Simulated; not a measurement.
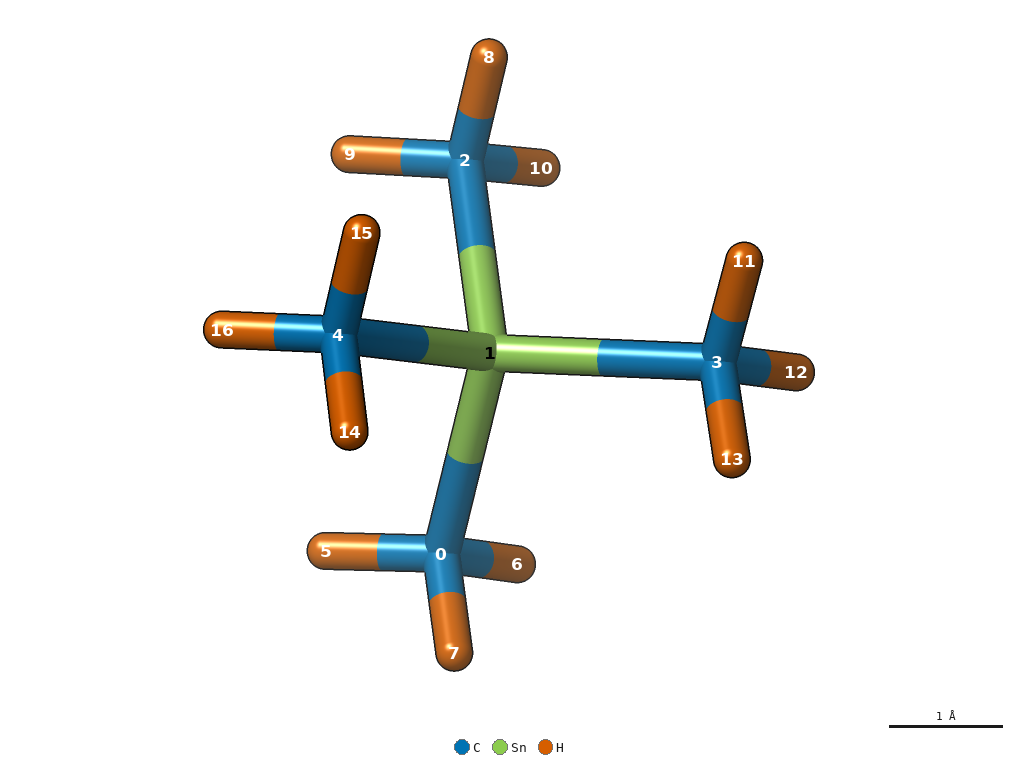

The picture shows the input geometry. Atoms are numbered from 0, in the order of the input.

The calculation was set up as follows.

```yaml
crystal:
  periodic: [false, false, false]
  atoms:
    - {symbol: C, position_ang: [-0.453061, 0.846715, -1.918616]}
    - {symbol: Sn, position_ang: [-0.001111, -0.000038, 0.002351]}
    - {symbol: C, position_ang: [2.083055, 0.281501, 0.436338]}
    - {symbol: C, position_ang: [-0.450954, -2.099710, -0.017171]}
    - {symbol: C, position_ang: [-1.183524, 0.971370, 1.508880]}
    - {symbol: H, position_ang: [-0.235739, 1.915972, -1.923012]}
    - {symbol: H, position_ang: [0.145243, 0.367579, -2.695160]}
    - {symbol: H, position_ang: [-1.508478, 0.705909, -2.157002]}
    - {symbol: H, position_ang: [2.328420, -0.141647, 1.411686]}
    - {symbol: H, position_ang: [2.328544, 1.344596, 0.447345]}
    - {symbol: H, position_ang: [2.698117, -0.209095, -0.319686]}
    - {symbol: H, position_ang: [-0.220854, -2.546491, 0.951332]}
    - {symbol: H, position_ang: [0.138229, -2.607318, -0.782517]}
    - {symbol: H, position_ang: [-1.508996, -2.259456, -0.230690]}
    - {symbol: H, position_ang: [-2.246521, 0.837811, 1.302102]}
    - {symbol: H, position_ang: [-0.965604, 0.551477, 2.492119]}
    - {symbol: H, position_ang: [-0.965866, 2.040323, 1.531802]}
basis:
  gaussian: {orbitals: def2-SVP}
hamiltonian: {xc: {name: revPBE}}
md: {timestep: 0.5 fs, n_steps: 20, ensemble: nve, temperature: 700, initial_velocities: maxwell_boltzmann, seed: 223}
```

Command:

```sh
dft run in.yaml --threads 2 --pin off --events-out ev --progress --plain --max-ram 31744MiB --backend cpu
```

What the program printed (its end):

```
mean field -10171.17113558 eV, -373.7836449651 hartree, gradient 2.2e-5 eV, S^2 0.000000; 1 other end points of the search recorded, 0 dependent functions left out
the calculation of the forces begins
reference -10171.17118939 eV, -373.7836469428 hartree; 29, 29 occupied and 113, 113 virtual orbitals, 1619 factors
md step    20: t =    10.00 fs  T =   355.0 K  F+E_penalty+E_count = -10171.17113558 eV  E_kin = 0.688259 eV  conserved = -10170.48287699 eV  (29 SCF iters)
Total energy: -10171.17118939 eV, -373.7836469428 hartree
Atom 0 at    -0.512538     0.847999    -1.941925 Å, force    -0.259917     1.550972     0.017205 eV/Å
Atom 1 at     0.011635     0.007600     0.008449 Å, force    -2.665669    -1.111547    -0.815214 eV/Å
Atom 2 at     2.017546     0.245532     0.444210 Å, force     0.079567     0.219121     0.230174 eV/Å
Atom 3 at    -0.456099    -2.152871    -0.059401 Å, force     1.429613     1.193417     0.348948 eV/Å
Atom 4 at    -1.202654     0.976734     1.519107 Å, force     0.782047    -0.798900     1.025743 eV/Å
Atom 5 at    -0.304782     1.950496    -2.068735 Å, force    -0.101700    -0.334999     0.552215 eV/Å
Atom 6 at     0.278345     0.428304    -2.539800 Å, force     0.475570    -0.758868    -1.129006 eV/Å
Atom 7 at    -1.523384     0.728183    -2.406716 Å, force     0.351874    -0.508459     0.355083 eV/Å
Atom 8 at     2.144341    -0.160438     1.423945 Å, force     0.395243    -0.561962     1.323059 eV/Å
Atom 9 at     2.326960     1.262353     0.464744 Å, force     0.324633     1.668806     0.135529 eV/Å
Atom 10 at     2.682716    -0.238563    -0.225347 Å, force     0.895877    -1.028522    -1.126909 eV/Å
Atom 11 at    -0.213383    -2.543611     0.919028 Å, force     0.032977    -0.357870     0.979096 eV/Å
Atom 12 at     0.253796    -2.621519    -0.730773 Å, force     0.202608    -0.490506    -0.815039 eV/Å
Atom 13 at    -1.478713    -2.342825    -0.279237 Å, force    -1.407348    -0.319145    -0.531987 eV/Å
Atom 14 at    -2.295606     0.879916     1.646559 Å, force     0.036836    -0.170505    -0.398120 eV/Å
Atom 15 at    -0.696964     0.793675     2.508940 Å, force    -0.339528     0.216263    -0.373980 eV/Å
Atom 16 at    -0.909395     1.946974     1.162775 Å, force    -0.232684     1.592704     0.223203 eV/Å
Dipole moment:     0.197395     0.056691     0.041384 e Å
```

The run converged.

Cost: a run of the calculation behind this (17 atoms in its input) took 52 s (wall time) on 2 threads of AMD EPYC 7R13. The host was shared with other jobs. The program was a development build.
